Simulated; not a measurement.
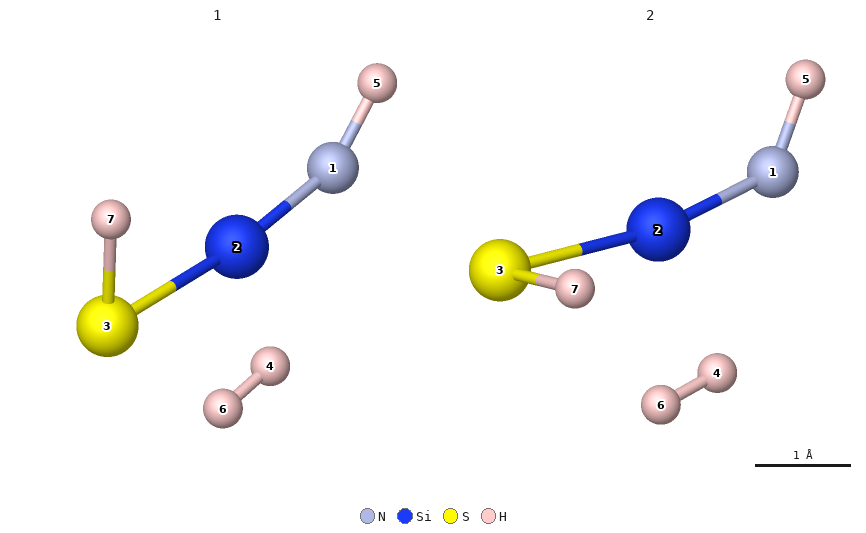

Two geometries of SiNH$_{4}$S (charge +1), drawn at one scale. One is the start of a relaxation, the other its converged end. The picture is a ball-and-stick view, seen from a free direction.

Level of theory: RKS PBE0-D4/def2-TZVP. Set-up: force threshold 0.005 eV/Å; at most 200 steps.

### Which of the two is the end point?

Structure 1 is the relaxed one. H7 moves most after the best rigid fit: 0.81 Å. By element the largest moves are H 0.81 Å, S 0.75 Å, Si 0.24 Å, N 0.16 Å. Some distances before and after: Si2–H4 1.961 → 1.897 Å, N1–Si2 1.591 → 1.535 Å, Si2–S3 2.080 → 2.046 Å, N1–H5 1.033 → 1.007 Å. Bond angles that change, for instance: Si2–N1–H5 127.2° → 142.8°. Over 26 accepted moves (30 points after the start) the energy falls by 2.06 kcal/mol. Largest force component: 1.1 eV/Å at the start, 0.0042 eV/Å at the end. The line search rejected the trial steps at points 5, 7, 12, 22 of the run, counted from 0.

Run time: the PBE0-D4/def2-TZVP run behind this (7 atoms in its input) took 65 s on 2 threads of AMD EPYC 7R43. Command: `dft run in.yaml --threads 2 --pin off --events-out ev --progress --plain --max-ram 4352MiB`. The host was shared, and the program was a development build.
